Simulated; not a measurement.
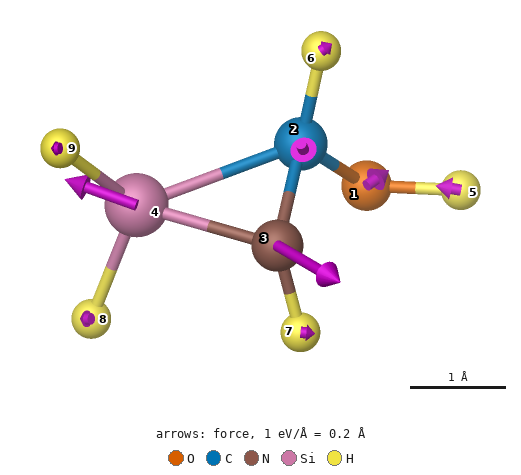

Starting geometry of CH₅NOSi (coarse preliminary run) with the computed forces as purple arrows. A ball-and-stick model, seen at a tilt.

The start comes from a force field.

Computed with RKS PBE-D4/def2-SVP.

Input
```yaml
crystal:
  periodic: [false, false, false]
  atoms:
    - {symbol: O, position_ang: [-0.962400, 0.663300, -1.229800]}
    - {symbol: C, position_ang: [-0.442800, 0.621500, 0.063600]}
    - {symbol: N, position_ang: [0.892500, 0.197800, 0.039700]}
    - {symbol: Si, position_ang: [0.080600, -1.028600, 0.771200]}
    - {symbol: H, position_ang: [-0.729300, 1.527200, -1.692300]}
    - {symbol: H, position_ang: [-0.724800, 1.375400, 0.806100]}
    - {symbol: H, position_ang: [1.211000, -0.124000, -0.872400]}
    - {symbol: H, position_ang: [0.279900, -2.183900, -0.121800]}
    - {symbol: H, position_ang: [0.483900, -1.095100, 2.218600]}
basis:
  gaussian: {orbitals: def2-SVP}
hamiltonian: {xc: pbe, dispersion: d4}
relax: {f_tol: 0.03, max_steps: 200}
```

Run as
```bash
dft run in.yaml --threads 2 --pin off --events-out ev --progress --plain --max-ram 4352MiB
```

### Is this structure relaxed? If not, where do the atoms go?

It isn't relaxed: the largest force vector, on N3, is 5.54 eV/Å. The final displacements have little in common with the starting forces (cosine between the two patterns 0.25). H7 moves most after the best rigid fit: 0.62 Å. Largest moves by element: H 0.62 Å, N 0.20 Å, O 0.17 Å, C 0.10 Å, Si 0.08 Å. Among the contacts that change: N3–Si4 1.643 → 1.754 Å, C2–N3 1.401 → 1.467 Å, O1–H5 1.007 → 0.976 Å, Si4–H8 1.474 → 1.498 Å. Bond angles that change, for instance: Si4–N3–H7 108.5° → 130.8°, N3–Si4–H8 104.4° → 121.2°, C2–Si4–H9 118.6° → 128.1°. Among other motions, torsion angles change about C2–N3 by about 20°. After 8 geometry steps the energy has fallen by 92.0 kJ/mol. Largest force component: 4.5 eV/Å at the start, 0.025 eV/Å at the end.

Timing: the run behind this (9 atoms in its input) took 17 s on 2 threads of Arm Neoverse V1. The host was shared, so the time is rough. The program was a development build.
